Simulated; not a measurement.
**C2H7B2 (SMILES BC[B+]C) (charge +1): density, localisation and related maps**

| atom | x (Å) | y (Å) | z (Å) |
| --- | --- | --- | --- |
| C | -0.3483 | 0.7055 | -0.0459 |
| C | 0.5696 | -0.0199 | 2.6574 |
| B | -1.4041 | -0.3923 | -0.5823 |
| B | 0.1302 | 0.3783 | 1.2991 |
| H | -1.2821 | -1.5417 | -0.2604 |
| H | -2.2589 | -0.0168 | -1.3305 |
| H | -0.6705 | 1.7543 | -0.1734 |
| H | 0.5142 | 0.5236 | -0.7363 |
| H | 1.4158 | 0.6051 | 3.0006 |
| H | -0.2669 | 0.0862 | 3.3762 |
| H | 0.8903 | -1.0809 | 2.6544 |

Geometry: B3LYP-D3(BJ)/def2-SVP.

Computed with isolated molecule in a Gaussian basis; Kohn-Sham density functional theory, functional PBE0.

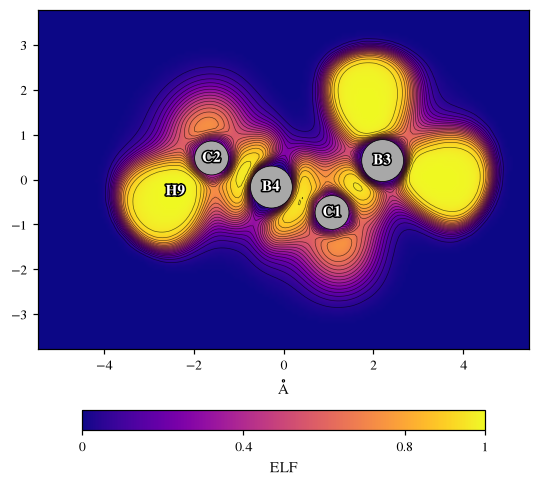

Figure 1. Electron localisation function on the plane of atoms B3, C1 and B4. Grey discs cover the atomic cores.

Interpret the plot.

Answer.
- The section cuts through C, B and H sites.
- C–B (1.46 Å): the ELF peaks at about 0.95 between the atoms: localised, covalent bonding.
- C–H (1.11 Å): the ELF climbs to about 1 towards the hydrogen, as it does in any bond to H: a covalent bond by its length.
- C–B (1.61 Å): the ELF peaks at about 0.95 between the atoms, as expected for localised, covalent bonding.

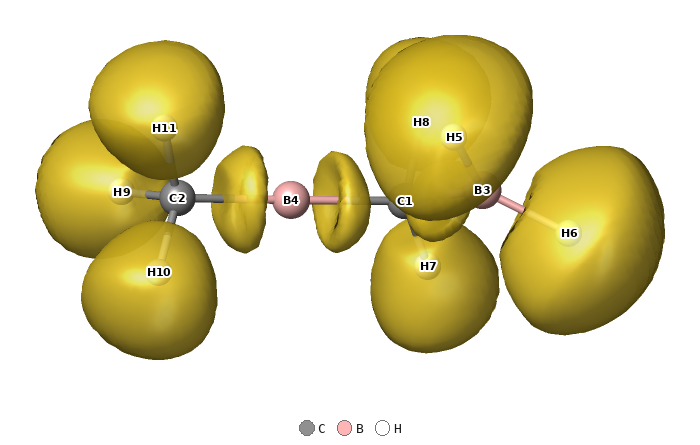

Figure 2. Isosurface of the ELF at 0.85 (yellow), seen from one side. Only the valence region is drawn (cores and ρ < 0.01 e/Å³ removed).

Where are the electrons localised?

Answer. The surface consists of three regions between bonded B–C atoms (shared pairs) and seven regions around hydrogen nuclei. Along the contacts the grid gives the following. C–H (1.10 Å): the ELF climbs to about 1 towards the hydrogen; an ordinary covalent bond to hydrogen.

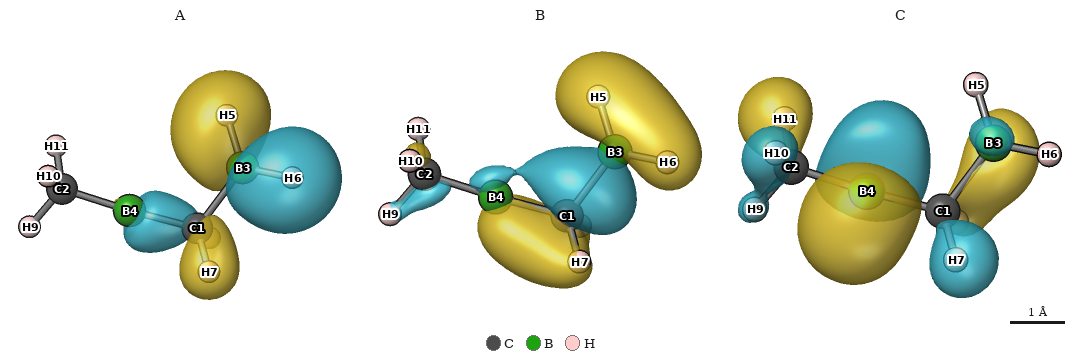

Figure 3. Three frontier orbitals at ±0.1 Å⁻³ᐟ² (yellow and cyan are the two phases), in no order.

Order the three orbitals by energy and name them.

Answer. B is the HOMO−1 (−15.17 eV). It lies mainly on B3 (about 30 %), C1 (about 30 %), H5 (about 15 %), B4 (about 5 %) and H6 (about 5 %). A is the HOMO (−14.43 eV). It lies mainly on B3 (about 40 %), H6 (about 25 %), H5 (about 20 %) and C1 (about 10 %). C is the LUMO (−7.31 eV). It lies mainly on B4 (about 50 %), C1 (about 10 %), C2 (about 10 %) and B3 (about 10 %).

What is the HOMO–LUMO gap?

Answer. 7.12 eV between the orbital energies.

The run behind this (11 atoms in its input) needed 5.4 s of wall time on 2 threads of Arm Neoverse V1. Launch command: `dft run input.yaml --threads 2 --pin off --max-ram 4350MiB --events-out events.jsonl --progress --plain --runs-dir runs`. The host was shared with other jobs. The program was a development build.
